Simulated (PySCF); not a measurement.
GeH₁₂N₂Si₃

```xyz
18

N    -0.8424    2.1086   -0.3185
Si   -0.9951    0.6093    0.5335
Si   -2.8950   -0.4389   -0.2791
Ge    1.0382   -0.5244    0.1460
N     0.5837   -1.8547   -1.0453
Si    3.0121    0.3762   -0.7611
H    -1.6167    2.7525   -0.3249
H     0.0216    2.6248   -0.2604
H    -1.1131    0.8185    2.0012
H    -3.0162   -0.4235   -1.7390
H    -2.9345   -1.8533    0.1182
H    -4.1386    0.1494    0.2343
H     1.4345   -1.2334    1.4854
H     1.3100   -2.5032   -1.3127
H    -0.2473   -2.3939   -0.8482
H     4.1280   -0.5760   -0.7717
H     2.8062    0.8223   -2.1405
H     3.4558    1.5459    0.0065
```

Geometry: GFN2-xTB.

The calculation used PySCF 2.14.0, wB97X-D/def2-SVPD, SCF density, gas phase.

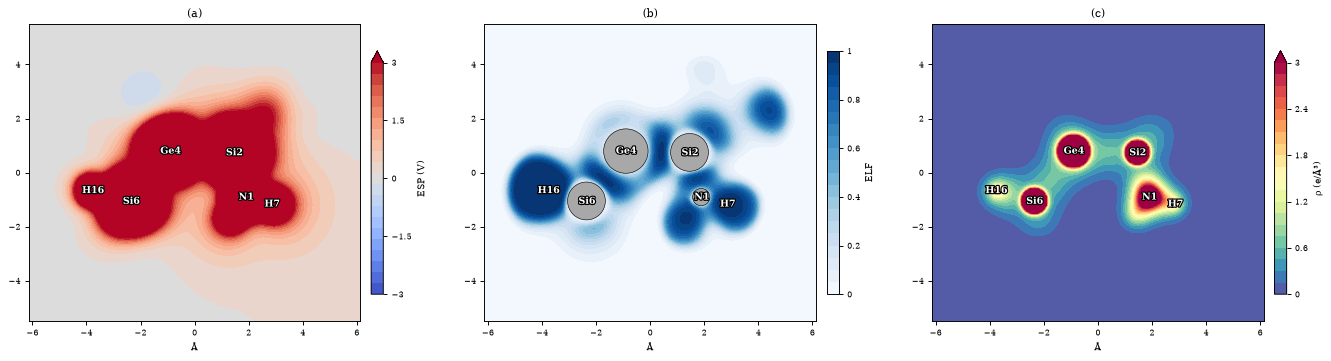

Figure 1. (a) electrostatic potential; (b) ELF; (c) electron density on the plane of atoms Ge4, Si6 and H16. Grey discs cover the atomic cores in the ELF map.

Describe what can be read from this map.

Answer. The section cuts through N, Si, Ge and H sites.
Si–N (1.73 Å): the density is about 1.1 e/Å³ at the midpoint; the ELF peaks at about 0.90 between the atoms: a polar covalent bond.
Si–Ge (2.35 Å): ρ is about 0.64 e/Å³ halfway; the ELF peaks at about 0.95 between the atoms, as expected for a covalent bond.
N–H (1.01 Å): the density is about 2.8 e/Å³ at the midpoint; the ELF climbs to about 1 towards the hydrogen, as it does in any bond to H; a covalent bond by its length.
Si–H (1.47 Å): the density is about 0.78 e/Å³ at the midpoint; the ELF climbs to about 1 towards the hydrogen.
In this plane, outside the dense part of the molecule, the potential is most negative (−0.3 V) near H13, which lies off the plane.

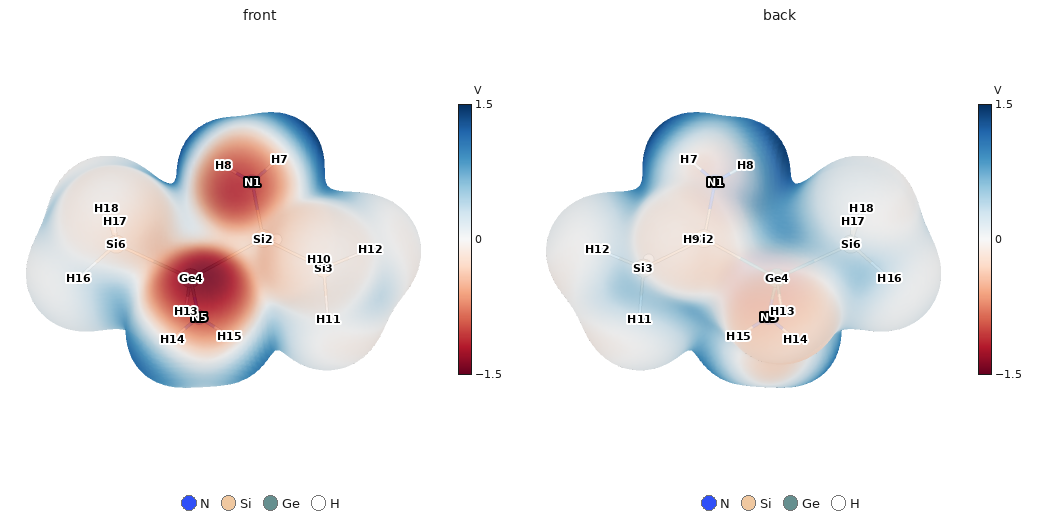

Figure 2. The molecular electrostatic potential painted on the density surface at 0.001 e/bohr³, seen from the front and from behind; the colour scale runs from red (negative) to blue (positive).

Where is the surface potential most negative and most positive?

Answer. The most negative region (about −1.4 V) lies over N5, the most positive (about +1.4 V) over H7 and H8. N5 is a likely acceptor of a hydrogen bond.

Cost: the TDDFT wB97X-D/def2-SVPD run behind this (18 atoms in its input) took 3.2 min of wall time on one thread of Intel Xeon at 2.5 GHz, with a peak memory of 1.1 GiB. The host was shared, so the time is rough.
